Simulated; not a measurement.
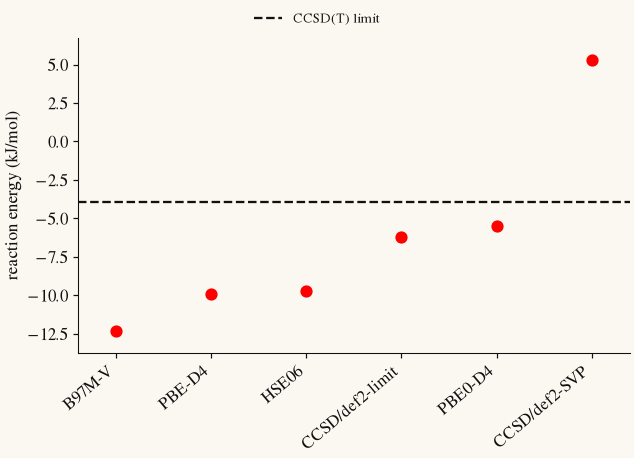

Electronic reaction energy of InSiN₂H₇ (N[SiH2][NH][InH2]) + BH₂OF (OBF) → InBH₃OF (FB[O][InH2]) + SiN₂H₆ (N[SiH2]N) (SMILES in brackets) at several levels (functionals in def2-TZVPP unless a basis is named), isolated molecules at PBE0-D4 triple-zeta geometries, minima by their frequencies, no zero-point or thermal terms. The line is frozen-core CCSD(T) at the basis limit (MP2 extrapolated from triple and quadruple zeta, plus CCSD(T) less MP2 in a smaller set). No dispersion term is added to HSE06. The distance of CCSD/def2-SVP to the limit includes basis error. Core potentials past Kr.

> What do zero-point energy and temperature add?

Zero-point change −3.3 kJ/mol; at 298.15 K and 1 bar the CCSD(T) limit plus thermal terms gives an enthalpy of reaction of −5.2 and a free energy of −8.3 kJ/mol (harmonic PBE0-D4 modes, ideal gas).

> Give the values.

| level | kJ/mol | less CCSD(T) limit |
| --- | --- | --- |
| B97M-V | −12.3 | −8.4 |
| PBE-D4 | −9.9 | −5.9 |
| HSE06 | −9.7 | −5.7 |
| CCSD/def2-limit | −6.2 | −2.3 |
| PBE0-D4 | −5.5 | −1.5 |
| CCSD/def2-SVP | 5.3 | 9.2 |
| CCSD(T) limit | −4.0 | 0.0 |

Note: outer-core shells are correlated without core-valence functions, which makes the correlated values less sure; spin-orbit coupling is left out, and with In it can shift these values; one conformer of each flexible molecule.
